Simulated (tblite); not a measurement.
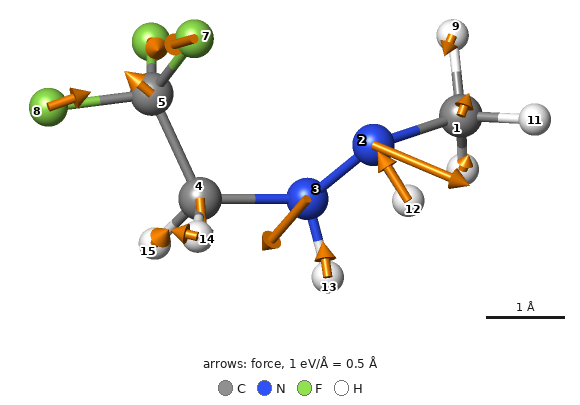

Starting geometry of C3H7F3N2 with the computed forces as orange arrows. A ball-and-stick model, seen face on.

Computed with GFN2-xTB geometry optimisation, gas phase in tblite 0.8.0. 

Question: What follows when this structure is relaxed?

Answer: It isn't relaxed: the largest force vector, on an N atom, is 2.82 eV/Å. The final displacements have little in common with the starting forces (cosine between the two patterns 0.21). The atom that moves furthest after the best rigid fit is an H atom (0.66 Å). By element the largest moves are H 0.66 Å, N 0.26 Å, F 0.21 Å, C 0.10 Å. Among the contacts that change: H–N 1.070 → 1.022 Å, C–F 1.374 → 1.336 Å, C–F 1.386 → 1.349 Å, C–N 1.478 → 1.446 Å. Bond angles that change, for instance: C–N–H 102.1° → 110.9°, N–C–H 106.4° → 114.1°, C–N–N 104.3° → 111.4°. Among other motions, groups turn about C–N by about 35°. The energy falls by 0.594 eV in 72 geometry steps.

The GFN2-xTB geometry optimisation behind this (15 atoms in its input) took 0.26 s (wall time) on one thread of Arm Neoverse V2, with a peak memory of 0.18 GiB. The host was shared, so the time is rough.
